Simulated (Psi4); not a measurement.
## Single-point calculation, with input and output: CH$_{6}$FNSi

The run: single-point calculation of CH$_{6}$FNSi, SMILES CN[SiH2]F. Method and program: B3LYP/def2-TZVP, RKS, dispersion D3(BJ) (Psi4 1.11).

The geometry comes from this level: PBE0-D4/def2-TZVP.

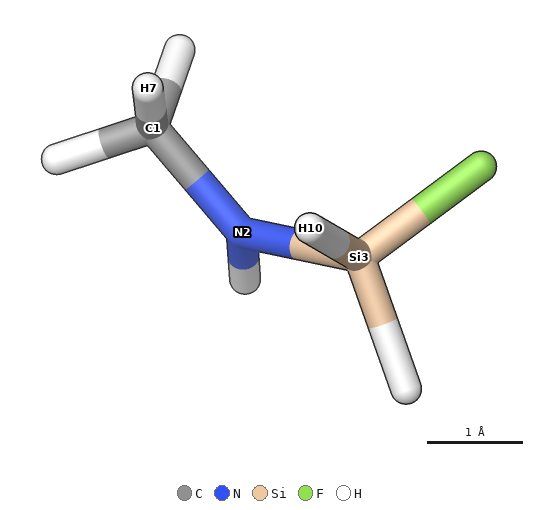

*The structure (stick view, seen at a tilt; atoms are numbered from 1 in the order of the input).*

Bond lengths as drawn: C–H 1.09 to 1.10 Å, C–N 1.45 Å, F–Si 1.61 Å, H–N 1.01 Å, H–Si 1.48 Å and N–Si 1.69 Å.

### Input (calc.in)
```
memory 1.6 GB

molecule system {
  C     -1.60588926     1.61987323    -1.34000479
  N     -0.96224854    -0.14815453     0.64817606
  Si     1.93848106    -1.39915322     1.15443369
  F      2.73046528    -3.59860546    -0.78121278
  H     -2.47648609     0.70600168    -2.98142091
  H     -2.89506042     3.08082050    -0.65044373
  H      0.10544672     2.57116137    -1.99422798
  H     -2.47043896    -0.97963402     1.45981343
  H      1.94358332    -2.56284657     3.69781608
  H      3.84880520     0.61359407     0.79292908
  units bohr
  symmetry c1
}

set globals {
  basis def2-TZVP
}

e_tot, wfn = energy("b3lyp-d3bj2b", return_wfn=True)
```

Hardware: 1 thread of Intel Xeon (Granite Rapids), 64 GiB of memory available, shared host.

Run as:
```bash
psi4 calc.in calc.out -n 1
```

### The program's output
```
Psi4 1.11 release

   => Loading Basis Set <=

    Name: DEF2-TZVP
    Role: ORBITAL
    Keyword: BASIS

   => B3LYP-D3(BJ): Empirical Dispersion <=

        s6 =       1.000000
        s8 =       1.988900
        a1 =       0.398100
        a2 =       4.421100

         ---------------------------------------------------------
                                   SCF
                              RKS Reference
                        1 Threads,   1525 MiB Core
         ---------------------------------------------------------

  ==> Geometry <==

    Molecular point group: c1
    Full point group: C1

    Geometry (in Bohr), charge = 0, multiplicity = 1:

       Center              X                  Y                   Z               Mass
    ------------   -----------------  -----------------  -----------------  -----------------
         C           -2.509431566257     2.716887924515    -1.476405520087    12.000000000000
         N           -1.865790846257     0.948860164515     0.511775329913    14.003074004430
         SI           1.034938753743    -0.302138525485     1.018032959913    27.976926534650
         F            1.826922973743    -2.501590765485    -0.917613510087    18.998403162730
         H           -3.380028396257     1.803016374515    -3.117821640087     1.007825032230
         H           -3.798602726257     4.177835194515    -0.786844460087     1.007825032230
         H           -0.798095586257     3.668176064515    -2.130628710087     1.007825032230
         H           -3.373981266257     0.117380674515     1.323412699913     1.007825032230
         H            1.040041013743    -1.465831875485     3.561415349913     1.007825032230
         H            2.945262893743     1.710608764515     0.656528349913     1.007825032230

  Running in c1 symmetry.

  Rotational constants: A =      0.43666  B =      0.11315  C =      0.10110 [cm^-1]
  Rotational constants: A =  13090.63423  B =   3392.03581  C =   3030.96729 [MHz]
  Nuclear repulsion =  179.022373876713800

  Charge       = 0
  Multiplicity = 1
  Electrons    = 42
  Nalpha       = 21
  Nbeta        = 21

  ==> Algorithm <==

  SCF Algorithm Type is DF.
  DIIS enabled.
  MOM disabled.
  Fractional occupation disabled.
  Guess Type is SAD.
  Energy threshold   = 1.00e-06
  Density threshold  = 1.00e-06
  Integral threshold = 1.00e-12

  ==> Primary Basis <==

  Basis Set: DEF2-TZVP
    Blend: DEF2-TZVP
    Number of shells: 70
    Number of basis functions: 166
    Number of Cartesian functions: 186
    Spherical Harmonics?: true
    Max angular momentum: 3

  ==> DFT Potential <==

   => LibXC <=

    Version 7.1.2

   => Composite Functional: B3LYP-D3BJ2B <=

    B3LYP-d3bj2b Hyb-GGA Exchange-Correlation Functional

    Deriv               =              1
    GGA                 =           TRUE
    Meta                =          FALSE

    Exchange Hybrid     =           TRUE
    MP2 Hybrid          =          FALSE

   => Exchange Functionals <=

    0.0800   Slater exchange
    0.7200         Becke 88

   => Exact (HF) Exchange <=

    0.2000               HF

   => Correlation Functionals <=

    0.1900   Vosko, Wilk & Nusair (VWN5_RPA)
    0.8100   Lee, Yang & Parr

   => LibXC Density Thresholds  <==

    XC_HYB_GGA_XC_B3LYP:  1.00E-15

   => Molecular Quadrature <=

    Radial Scheme          =       TREUTLER
    Pruning Scheme         =           NONE
    Nuclear Scheme         =       TREUTLER

    Blocking Scheme        =         OCTREE
    BS radius alpha        =              1
    Pruning alpha          =              1
    Radial Points          =             75
    Spherical Points       =            302
    Total Points           =         215937
    Total Blocks           =           1637
    Max Points             =            256
    Max Functions          =            162
    Weights Tolerance      =       1.00E-15

   => Loading Basis Set <=

    Name: (DEF2-TZVP AUX)
    Role: JKFIT
    Keyword: DF_BASIS_SCF

  ==> Integral Setup <==

  DFHelper Memory: AOs need 0.100 GiB; user supplied 0.351 GiB.
  SCF_SUBTYPE=INCORE selected. In-core MEM_DF algorithm will be used.
  Using in-core AOs.

  ==> MemDFJK: Density-Fitted J/K Matrices <==

    J tasked:                   Yes
    K tasked:                   Yes
    wK tasked:                   No
    Memory [MiB]:               359
    Algorithm:                 Core
    Schwarz Cutoff:           1E-12
    Mask sparsity (%):       2.9612
    Fitting Condition:        1E-10

   => Auxiliary Basis Set <=

  Basis Set: (DEF2-TZVP AUX)
    Blend: DEF2-UNIVERSAL-JKFIT
    Number of shells: 149
    Number of basis functions: 465
    Number of Cartesian functions: 550
    Spherical Harmonics?: true
    Max angular momentum: 4

  Cached 100.0% of DFT collocation blocks in 0.767 [GiB].

  Minimum eigenvalue in the overlap matrix is 1.0293617213E-03.
  Reciprocal condition number of the overlap matrix is 1.3416150093E-04.
    Using symmetric orthogonalization.

  ==> Pre-Iterations <==

  SCF Guess: Superposition of Atomic Densities via on-the-fly atomic UHF (no occupation information).

   -------------------------
    Irrep   Nso     Nmo
   -------------------------
     A        166     166
   -------------------------
    Total     166     166
   -------------------------

  ==> Iterations <==

                           Total Energy        Delta E     RMS |[F,P]|

   @DF-RKS iter SAD:  -485.41575852465240   -4.85416e+02   0.00000e+00
   @DF-RKS iter   1:  -485.61486444424730   -1.99106e-01   5.97409e-03 DIIS/ADIIS
   @DF-RKS iter   2:  -484.94783189316712    6.67033e-01   8.95227e-03 DIIS/ADIIS
   @DF-RKS iter   3:  -486.00550902117641   -1.05768e+00   1.15502e-03 DIIS/ADIIS
   @DF-RKS iter   4:  -486.01793315896327   -1.24241e-02   5.73707e-04 DIIS/ADIIS
   @DF-RKS iter   5:  -486.02089229274725   -2.95913e-03   1.85374e-04 DIIS/ADIIS
   @DF-RKS iter   6:  -486.02117069936008   -2.78407e-04   4.78389e-05 DIIS
   @DF-RKS iter   7:  -486.02119385496098   -2.31556e-05   1.03476e-05 DIIS
   @DF-RKS iter   8:  -486.02119497583055   -1.12087e-06   1.95939e-06 DIIS
   @DF-RKS iter   9:  -486.02119502827134   -5.24408e-08   3.75533e-07 DIIS
  Energy and wave function converged.

  ==> Post-Iterations <==

   Electrons on quadrature grid:
      Ntotal   =   41.9999969914 ; deviation = -3.009e-06

    Orbital Energies [Eh]
    ---------------------

    Doubly Occupied:

       1A    -66.137394     2A    -24.658172     3A    -14.308849
       4A    -10.205144     5A     -5.294977     6A     -3.654416
       7A     -3.652771     8A     -3.652214     9A     -1.173634
      10A     -0.891112    11A     -0.681167    12A     -0.559067
      13A     -0.497821    14A     -0.460328    15A     -0.449098
      16A     -0.435964    17A     -0.429297    18A     -0.402205
      19A     -0.364019    20A     -0.335905    21A     -0.261678

    Virtual:

      22A      0.015864    23A      0.034455    24A      0.053917
      25A      0.068043    26A      0.086886    27A      0.094819
      28A      0.116718    29A      0.122356    30A      0.132114
      31A      0.171448    32A      0.189926    33A      0.210952
      34A      0.227044    35A      0.234828    36A      0.255665
      37A      0.271930    38A      0.316396    39A      0.328440
      40A      0.357891    41A      0.382041    42A      0.406850
      43A      0.413091    44A      0.435724    45A      0.453969
      46A      0.468553    47A      0.480769    48A      0.501932
      49A      0.513469    50A      0.548144    51A      0.572320
      52A      0.605762    53A      0.646347    54A      0.673150
      55A      0.694320    56A      0.705724    57A      0.739544
      58A      0.846418    59A      0.863660    60A      0.908395
      61A      0.951612    62A      0.957188    63A      0.968918
      64A      0.999784    65A      1.006402    66A      1.014080
      67A      1.028955    68A      1.060664    69A      1.098180
      70A      1.150726    71A      1.179591    72A      1.235893
      73A      1.289879    74A      1.317489    75A      1.350347
      76A      1.382608    77A      1.413804    78A      1.457124
      79A      1.478977    80A      1.512537    81A      1.517625
      82A      1.538575    83A      1.577143    84A      1.585364
      85A      1.656435    86A      1.670748    87A      1.714245
      88A      1.821467    89A      1.835665    90A      1.866387
      91A      1.906166    92A      1.964501    93A      1.981550
      94A      2.015633    95A      2.074816    96A      2.120072
      97A      2.132614    98A      2.167680    99A      2.215866
     100A      2.235953   101A      2.268292   102A      2.310837
     103A      2.325982   104A      2.361151   105A      2.389556
     106A      2.489157   107A      2.510585   108A      2.527204
     109A      2.555795   110A      2.590729   111A      2.598853
     112A      2.633037   113A      2.680635   114A      2.725196
     115A      2.761138   116A      2.850042   117A      2.868381
     118A      2.999993   119A      3.102756   120A      3.130064
     121A      3.238726   122A      3.260989   123A      3.288200
     124A      3.337313   125A      3.356510   126A      3.428453
     127A      3.474180   128A      3.527528   129A      3.580331
     130A      3.684801   131A      3.814472   132A      4.035157
     133A      4.075693   134A      4.118216   135A      4.239094
     136A      4.313843   137A      4.399254   138A      4.428449
     139A      4.707413   140A      4.871791   141A      4.893881
     142A      4.952260   143A      5.067353   144A      5.152508
     145A      5.265408   146A      5.320810   147A      5.637251
     148A      6.194371   149A      6.227247   150A      6.534206
     151A      6.876805   152A      6.880471   153A      6.894272
     154A      6.901719   155A      6.929645   156A      6.950532
     157A      7.212433   158A      8.322807   159A      8.329071
     160A      8.570498   161A      8.598054   162A      8.764666
     163A     11.441960   164A     22.323613   165A     32.035466
     166A     56.879258

    Final Occupation by Irrep:
              A
    DOCC [    21 ]
    NA   [    21 ]
    NB   [    21 ]

  @DF-RKS Final Energy:  -486.02119502827134

   => Energetics <=

    Nuclear Repulsion Energy =            179.0223738767138002
    One-Electron Energy =               -1026.4076051983056459
    Two-Electron Energy =                 398.6188535146656022
    DFT Exchange-Correlation Energy =     -37.2437633629774609
    Empirical Dispersion Energy =          -0.0110538583676323
    VV10 Nonlocal Energy =                  0.0000000000000000
    Total Energy =                       -486.0211950282713360

Computation Completed

Properties will be evaluated at   0.000000,   0.000000,   0.000000 [a0]

Properties computed using the SCF density matrix

 Multipole Moments:

 ------------------------------------------------------------------------------------
     Multipole            Electronic (a.u.)      Nuclear  (a.u.)        Total (a.u.)
 ------------------------------------------------------------------------------------

 L = 1.  Multiply by 2.5417464519 to convert [e a0] to [Debye]
 Dipole X            :          3.8726803           -4.5510801           -0.6783998
 Dipole Y            :         -5.7309429            6.2102776            0.4793347
 Dipole Z            :         -0.0869797            0.2239956            0.1370160
 Magnitude           :                                                    0.8418797

 ------------------------------------------------------------------------------------

	total time  =          9 seconds =       0.15 minutes

    Psi4 run time: 0:00:08.95
```

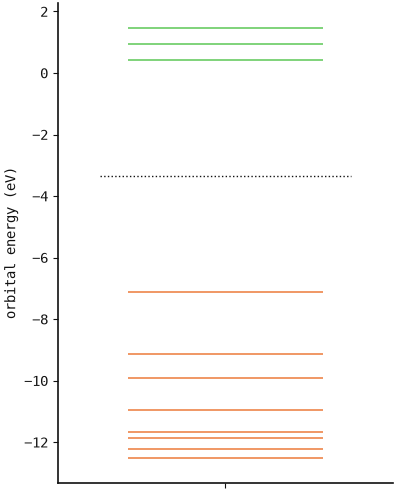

*Orbital energies near the frontier; the dotted line parts filled from empty levels, and levels within 0.02 eV of each other stand side by side.*

Highest filled −7.12 eV, lowest empty 0.43 eV, 7.55 eV apart.

### Summary

- outcome: converged
- total energy: −486.021195 hartree
- dispersion energy: −0.011054 hartree
- basis functions: 166
- HOMO: −7.12 eV
- LUMO: 0.43 eV
- dipole moment: 2.14 D
- wall time: 9.9 s
- peak memory: 1.1 GiB
